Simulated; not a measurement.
# Formation energy of V_N in GaN

An N vacancy (V_N) in GaN (F4̄3m), in a supercell of 54 atoms. The total energies were computed with r²SCAN. Zero on the horizontal axis is the valence edge.

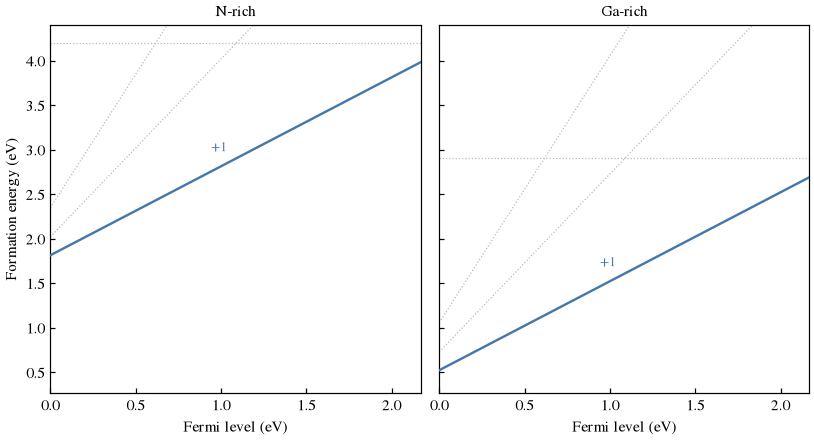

Of the charge states that were run, from +3 to −1, +1 is the lowest for every Fermi level in the gap, so no transition level lies there. Going from N-rich to Ga-rich conditions lowers all formation energies by 1.29 eV and leaves the transition levels where they are. Dotted lines continue the other charge states. Compounds other than the host aren't considered in these limits. Charge states from +3 to −1 were run. In charge state −1 carriers would sit in a band of the host, so it is left out. Charged states carry corrections for the periodic images and the potential's zero, of up to 1.31 eV. The gap is 2.17 eV in r²SCAN, as a rule still less than the measured one.

Wall times in the study that this comes from, which may hold more runs than are used here, all on 4 threads of Intel Xeon 6975P-C (Granite Rapids), shared host:

| run | level | formula | atoms | charge | k-mesh | cutoff | runs | wall time |
| --- | --- | --- | --- | --- | --- | --- | --- | --- |
| relaxation of atoms | r2SCAN | Ga27N26 | 53 | -1 to +3 | 2×2×2 | 500 eV | 3 | 3.1 to 9.5 min each |
| relaxation of atoms | r2SCAN, spin-polarised | Ga27N26 | 53 | -1 to +2 | 2×2×2 | 500 eV | 3 | 9.5 to 20 min each |
| relaxation of atoms | r2SCAN | GaN | 2 | 0 | 6×6×6 | 500 eV | 1 | 1.6 s |
| SCF, from a saved state | r2SCAN | Ga27N26 | 53 | -1 to +3 | 2×2×2 | 500 eV | 3 | 30 to 33 s each |
| SCF, from a saved state | r2SCAN, spin-polarised | Ga27N26 | 53 | 0 | 2×2×2 | 500 eV | 5 | 2.2 to 2.7 min each |
| SCF and fields at the nuclei, from a saved state | r2SCAN, spin-polarised | Ga27N26 | 53 | -1 to +2 | 2×2×2 | 500 eV | 3 | 71 to 76 s each |
| SCF and bands | r2SCAN | GaN | 2 | 0 | 6×6×6 | 500 eV | 1 | 1.3 s |
| place-levels (post-processing) | r2SCAN | Ga27N26 | 53 | 0 | – | – | 1 | 0.7 s |

Each time is that of one step. Some steps read the files of earlier runs, which need not all be listed here.
